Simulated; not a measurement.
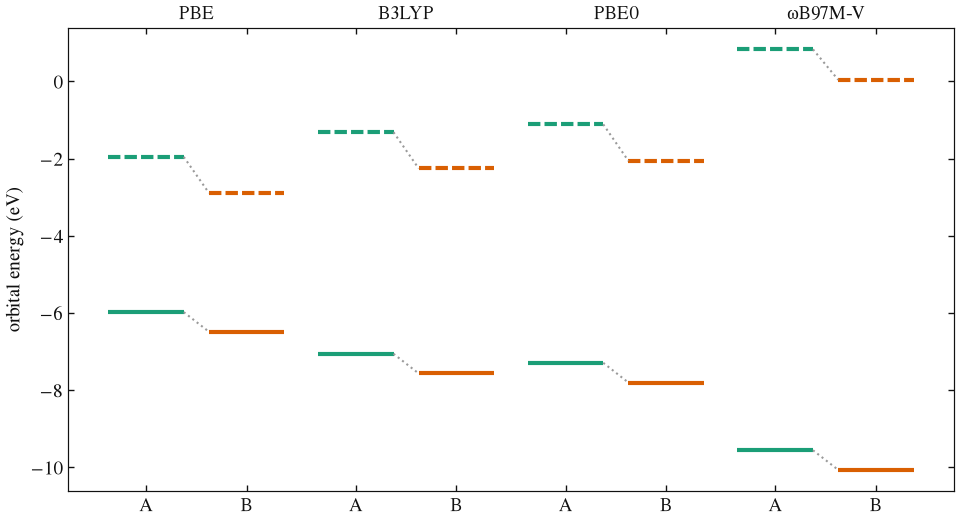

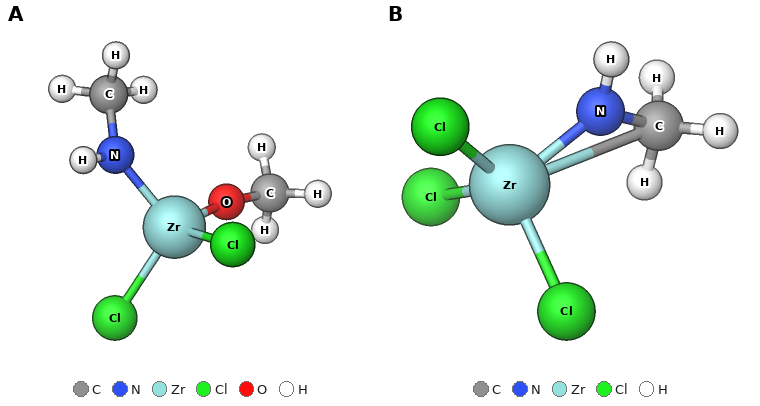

One change: A, C₂H₇Cl₂NOZr (SMILES C[NH][Zr]([Cl])([Cl])[O]C), becomes B, CH₄Cl₃NZr (SMILES C[NH][Zr]([Cl])([Cl])[Cl]). CH₃O (bound through O) on Zr is replaced by Cl. HOMO (solid) and LUMO (dashed) computed in def2-TZVPP at PBE0-D4/def2-TZVP geometries, both minima by their frequencies, gas phase. Empty levels above zero depend strongly on the basis.

What does the change do to HOMO and LUMO?

PBE: the HOMO falls by 0.51 eV, the LUMO falls by 0.93 eV, and the separation goes from 4.02 to 3.60 eV. B3LYP: the HOMO falls by 0.51 eV, the LUMO falls by 0.94 eV, and the separation goes from 5.74 to 5.31 eV. PBE0: the HOMO falls by 0.51 eV, the LUMO falls by 0.95 eV, and the separation goes from 6.18 to 5.74 eV. ωB97M-V: the HOMO falls by 0.51 eV, the LUMO falls by 0.79 eV, and the separation goes from 10.39 to 10.11 eV.

Do the functionals agree on the effect?

They agree on the direction for both levels; the HOMO shift lies between −0.51 and −0.51 eV and the LUMO shift between −0.95 and −0.79 eV, while the separations themselves differ by up to 6.5 eV between functionals.

Note: core potentials past krypton; one conformer of each flexible molecule.
